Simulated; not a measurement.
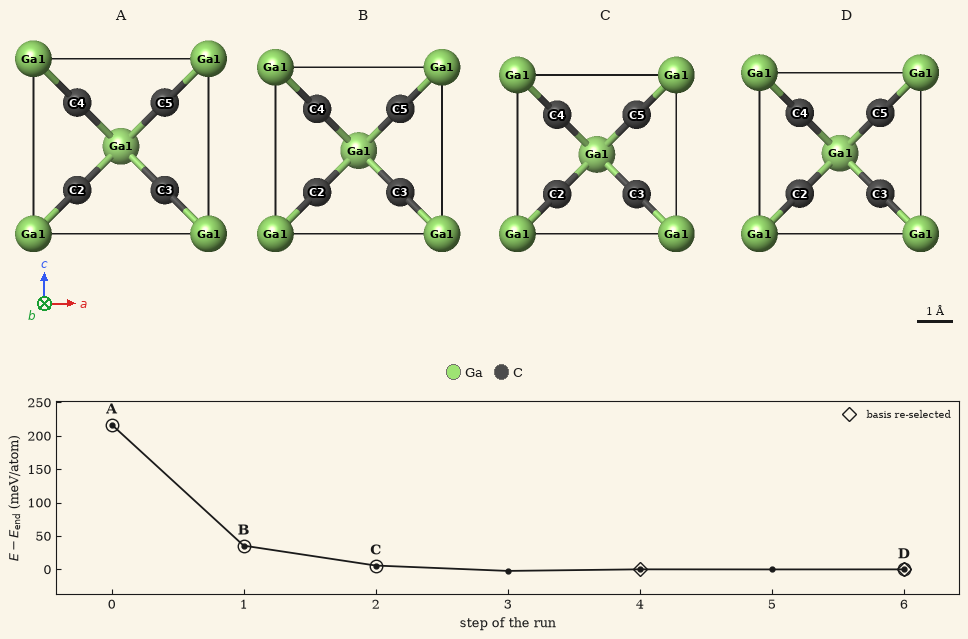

Frames of a relaxation of solid GaC₄ (a generated structure, set up in Im-3m) (coarse preliminary run), marked on the history of the run. A ball-and-stick model of the conventional cell (2 times the calculation's cell), seen along the b axis. Lengths and directions refer to the drawn axes.

All numbers below come from DFT PBE, scalar-relativistic, plane waves, PAW.

The input:
```yaml
crystal:
  lattice:
    - [-2.55803693, 2.55803693, 2.55803693]
    - [2.55803693, -2.55803693, 2.55803693]
    - [2.55803693, 2.55803693, -2.55803693]
  atoms:
    - { symbol: Ga, position: [0.0, 0.0, 0.0] }
    - { symbol: C, position: [0.5, 0.5, 0.5] }
    - { symbol: C, position: [0.5, 0.0, 0.0] }
    - { symbol: C, position: [0.0, 0.0, 0.5] }
    - { symbol: C, position: [0.0, 0.5, 0.0] }
basis:
  ecutwfc: 420
kpoints:
  mp_grid: { grid: [6, 6, 6] }
hamiltonian:
  xc: pbe
scf:
  occupations: { method: gaussian, width: 0.1 }
  lower_state_search: "off"
output:
  forces: true
  stress: true
  eigenvalues: true
relax:
  adjacent_minimum: "off"
  f_tol: 0.04
  max_steps: 70
  cell: { stress_tol: 0.4 }
```

Run as
```bash
dft run input.yaml --threads 1 --pin off --max-ram 2048MiB --backend cpu --events-out ev --progress --plain --runs-dir out
```

> Describe the path.

Over 4 accepted moves (6 points after the start) the energy falls by 217 meV per atom. All forces vanish by symmetry, so only the cell relaxes. The pressure goes from −19.25 to 0.00 GPa. At 2 points the geometry stayed and the basis and grid were re-selected for the new cell (energy shift of 2.4 meV per atom at most each time). No atom moves by more than 0.005 Å relative to the cell. The volume changes by −21.9 %, with a = b = c 5.116 → 4.711 Å (−7.9 %). Near-neighbour distances that change, for instance: Ga1–C2 2.215 → 2.040 Å. The space group stays Im-3m (No. 229). From step 0 to 1: volume −13.9 %, energy −181 meV per atom. From step 1 to 2: volume −13.2 %, energy −29.8 meV per atom. From step 2 to 6: volume +4.5 %, energy −5.7 meV per atom.

```json
{"step": "0", "E − E(0), meV/atom": "0.00", "pressure, GPa": "-19.25", "volume, Å³/atom": "13.391", "note": ""}
{"step": "1", "E − E(0), meV/atom": "-181.36", "pressure, GPa": "-10.07", "volume, Å³/atom": "11.526", "note": ""}
{"step": "2", "E − E(0), meV/atom": "-211.18", "pressure, GPa": "6.43", "volume, Å³/atom": "10.005", "note": ""}
{"step": "3", "E − E(0), meV/atom": "-219.24", "pressure, GPa": "-0.18", "volume, Å³/atom": "10.488", "note": ""}
{"step": "4", "E − E(0), meV/atom": "-216.87", "pressure, GPa": "-0.43", "volume, Å³/atom": "10.488", "note": "same geometry, new basis"}
{"step": "5", "E − E(0), meV/atom": "-217.01", "pressure, GPa": "0.00", "volume, Å³/atom": "10.454", "note": ""}
{"step": "6", "E − E(0), meV/atom": "-216.93", "pressure, GPa": "0.00", "volume, Å³/atom": "10.454", "note": "same geometry, new basis"}
```

The PBE cell relaxation behind this (5 atoms in its input) took 10 s of wall time on one thread of Arm Neoverse V1, with a peak memory of 0.32 GiB. The host was shared, so the time is rough. The program was a development build.
